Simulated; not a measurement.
# Electron bands of 2H-MoOS bilayer, like faces together

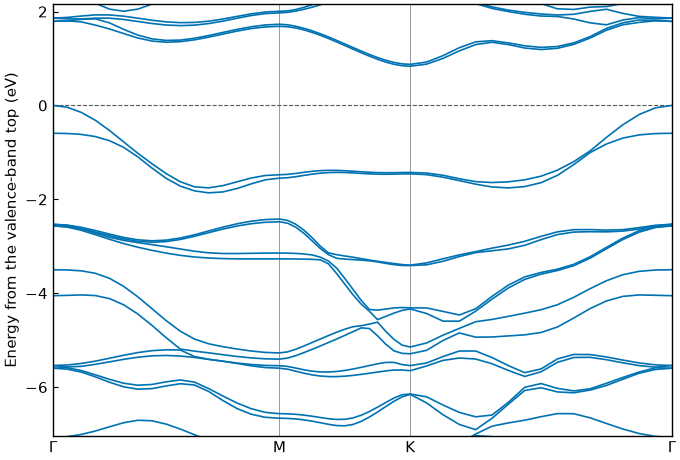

2H-MoOS bilayer, like faces together, a = 2.949 Å in the plane. The bands below were calculated with the LDA functional (a plane-wave cutoff of 420 eV and 18 × 18 × 1 k-points). Zero is the top of the valence band.

On the lines shown, the highest filled state is at Γ, the lowest empty one at K. That makes an indirect gap of 0.84 eV. Vertical transitions start at 1.79 eV, at Γ. The top valence bands (2 of them) reach down to −1.9 eV. LDA as a rule gives too small a gap, so the measured one is probably larger. The run leaves out spin–orbit coupling, which splits some of these bands by up to a few tenths of an eV.

| point | highest filled (eV) | lowest empty (eV) | difference (eV) |
| --- | --- | --- | --- |
| Γ | 0.00 | 1.79 | 1.79 |
| M | −1.48 | 1.69 | 3.16 |
| K | −1.43 | 0.84 | 2.26 |

Cost of the run (SCF, bands and DOS, LDA, MoSO, 6 atoms, k-mesh 18×18×1, cutoff 420 eV): 25 s of wall time on 2 threads of Intel Xeon 6975P-C (Granite Rapids), shared host.
